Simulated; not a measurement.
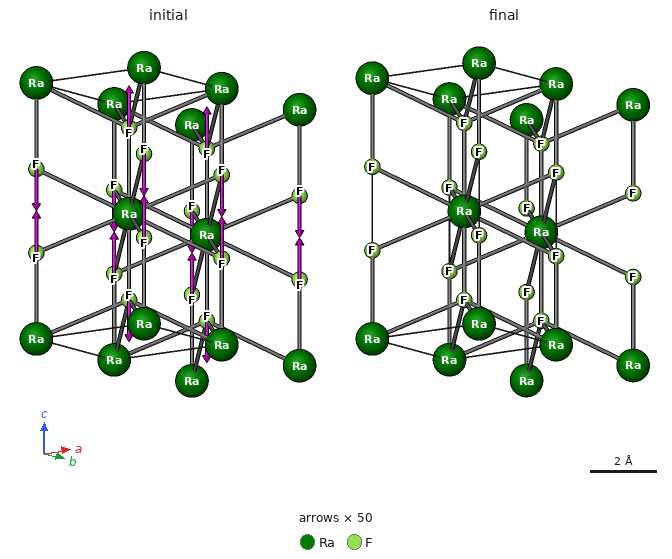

The structure of crystalline RaF₂ (built on the MoSi2 type) (coarse preliminary run) before (left) and after (right) a relaxation, at one scale. The purple arrows give the displacements (the part carried along by the change of the cell is left out), magnified 50 times.

The picture is a ball-and-stick view of the conventional cell (2 times the calculation's cell), repeated 1 × 2 × 1 with one cell outlined, seen from a free direction. Lengths and directions refer to the drawn axes.

Case: volume 21.802 Å^3/atom.

These are results of DFT PBE, scalar-relativistic, plane waves, PAW, not measurements. Settings: plane-wave cutoff 600 eV; k-point mesh 8 × 8 × 8; occupations gaussian; smearing width 0.05 eV; no spin polarisation; cell relaxed at fixed volume; force threshold 0.04 eV/Å; at most 40 steps.

> What changed between the two?

The largest moves relative to the cell, 0.027 Å, are those of F atoms. Ra stays in place. The drawn cell changes at constant volume: a = b 4.053 → 4.016 Å (−0.9 %), c 7.965 → 8.111 Å (+1.8 %). Among the contacts that change: F–Ra 2.679 → 2.755 Å, F–Ra 3.148 → 3.124 Å. The space group stays I4/mmm (No. 139). The energy falls by 2.7 meV per atom in 2 accepted moves (4 points after the start). The largest force component goes from 0.056 to 0.038 eV/Å. Pressure: −4.32 GPa at the start and −5.04 GPa at the end. At 2 points the geometry stayed and the basis and grid were re-selected for the new cell (energy shift of less than 0.05 meV per atom at most each time).

A run of the PBE fixed-volume relaxation behind this (3 atoms in its input) took 16 s (wall time) on 2 threads (processor not recorded). The program was a development build.
